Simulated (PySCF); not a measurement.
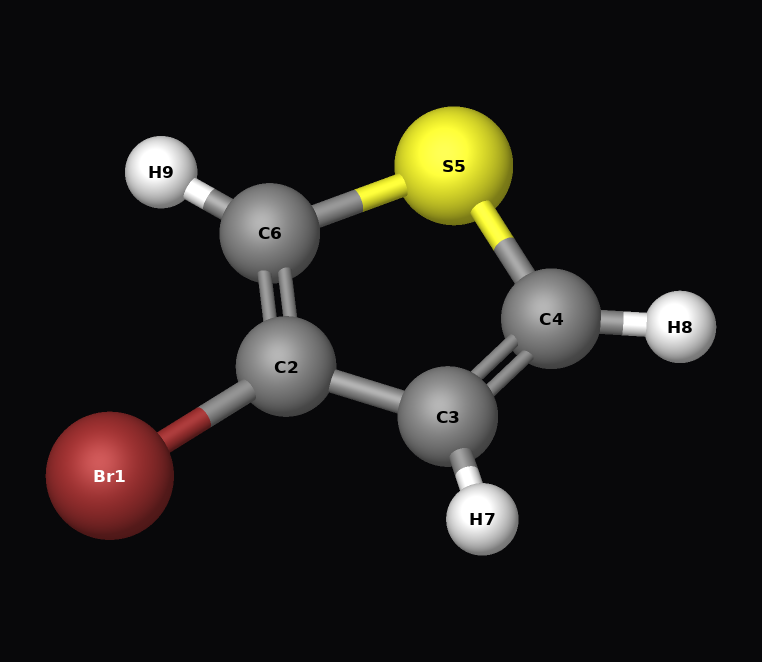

Computed geometry: GFN2-xTB optimisation. No frequency run is at hand to confirm it as a minimum. Properties computed with B3LYP/pcJ-1 (pcSseg-1 on Br) indirect spin-spin coupling, non-relativistic, gas phase (PySCF 2.14.0). Isotopes: 13C, 1H, 33S.

Give the spin–spin coupling constants of these pairs, with the number of bonds between them: C4/H8, C6/H9, C2/C4, C3/H8, C2/H8, C6/H7, H7/H8.

| pair | bonds apart | J (Hz) |
| --- | --- | --- |
| C4, H8 | 1 | 196.1 |
| C6, H9 | 1 | 200.3 |
| C2, C4 | 2 | 7.5 |
| C3, H8 | 2 | 5.3 |
| C2, H8 | 3 | 13.9 |
| C6, H7 | 3 | 8.1 |
| H7, H8 | 3 | 6.1 |

The geometry is semi-empirical. Around Br such bond lengths and angles can be off by a tenth of an ångström or more and by several degrees, and values that hang on the shape move with them.

The PySCF run behind this (9 atoms in its input) needed 55 s (wall time) on one thread (processor not recorded).
